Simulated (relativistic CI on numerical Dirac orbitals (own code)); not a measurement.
**Run report: Pt²⁺, relativistic CI calculation**

- system: Pt²⁺.
- method: Dirac-Coulomb-Breit CI, KLI orbitals optimised for each configuration, model QED (radiative potential, 1s self-energy scaled to tabulated hydrogen-like ionisation energies), valence Slater integrals scaled by 0.7, Kramers-Heisenberg scattering through one core-hole configuration in a parametric crystal field (relativistic CI on numerical Dirac orbitals, in-house)

### Input
```
atom Pt  Z=78  charge=2  electrons=76
nucleus A=195  rms_radius_fm=5.4270
hamiltonian dirac-coulomb  breit=on  qed=on  c_scale=1
orbitals kli  potential=per-configuration
slater_scale 0.7
correlation none
mixing on
configurations
  [Xe] 4f14 5d8
  [He] 2s2 2p5 3s2 3p6 3d10 4s2 4p6 4d10 4f14 5s2 5p6 5d9
end
rixs L2,3 T=10 core_hole_width=5
crystal_field D3d 10Dq=19650 Dsigma=510 Dtau=220
```

Hardware: 1 CPU thread, shared host.

The run was one of a batch that the task file lists, launched with:
```bash
python <driver script> task.json out
```

The program writes its results to a structured record and prints no log; tables and figures of this report are taken from that record.

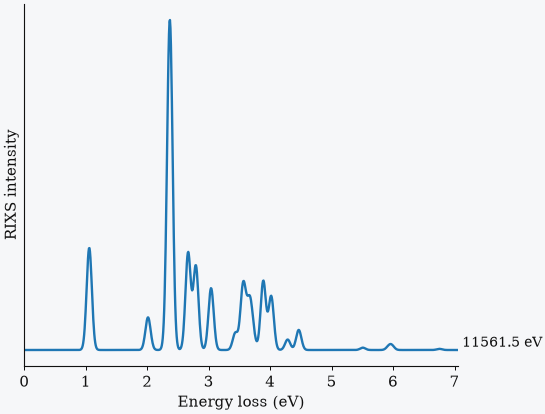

Fig. 1: Resonant inelastic X-ray scattering at the L₂,₃ edge of Pt²⁺, [Xe] 4f¹⁴ 5d⁸, in a field of D3d symmetry with 10Dq = 19,650, Dσ = 510, Dτ = 220 cm⁻¹, for one incident energy; the elastic line is left out and the lowest final levels are broadened by a Gaussian of 0.1 eV. Computed by the Kramers–Heisenberg formula on Dirac–Coulomb–Breit multiplets, Slater integrals scaled by 0.7, 10 K, core-hole width 5 eV, all polarisations summed. At 11561.5 eV the curve peaks at 1.1, 2.0, 2.4, 2.7, 2.8, 3.0, 3.6, 3.9 and 4.0 eV; among the strongest single levels are 2.38 eV (E, S = 1.0, 100 %), 2.35 eV (E, S = 1.0, 73 %) and 1.06 eV (E, S = 0.2, 55 %). Percentages refer to the strongest inelastic level of all.

### Summary

| quantity | value |
| --- | --- |
| outcome | converged |

### Remarks

Caveats: free-ion energies: absolute edge positions are off by a few eV from solids; atomic spin-orbit and Slater integrals without covalency; the configuration is the one typed, which at low charge need not be the free ion's ground configuration.
